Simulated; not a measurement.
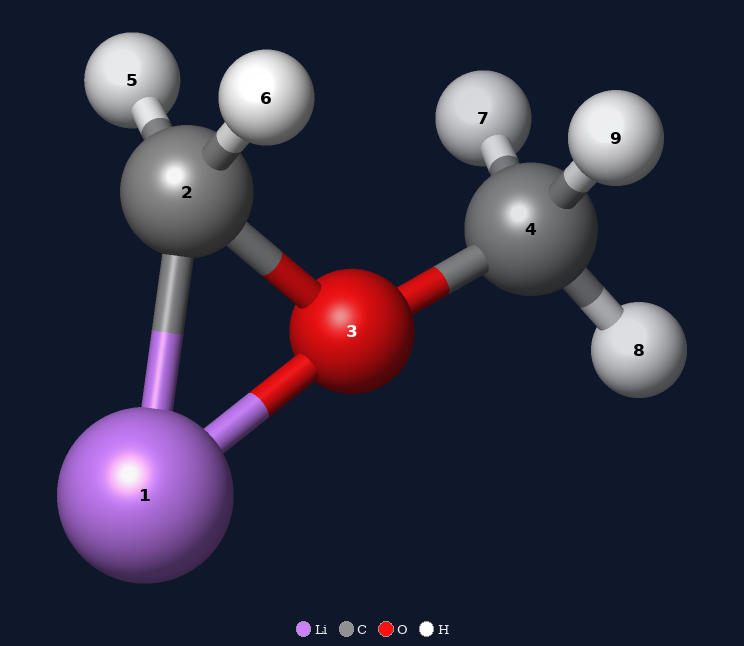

Numbered structure. The geometry was computed by an optimisation with PBE0-D4/def2-TZVP. No frequency run is at hand to confirm it as a minimum.

> What is the geometry at C4?

C4 has 4 neighbours (O3 at 1.40, H7 at 1.10, H8 at 1.09, H9 at 1.10 Å); the arrangement is tetrahedral.

> What is the geometry at O3?

O3 has 3 neighbours (Li1 at 1.77, C2 at 1.48, C4 at 1.40 Å); the arrangement is T-shaped.

> Which bond is the longest?

Li1–C2, 1.916 Å.

> What is the dihedral angle Li1–C2–O3–C4?

179° in size, that is anti.

Time and hardware: the PBE0-D4/def2-TZVP run behind this (9 atoms in its input) took 13 s (wall time) on 2 threads of Arm Neoverse V2. The host was shared, and the program was a development build.
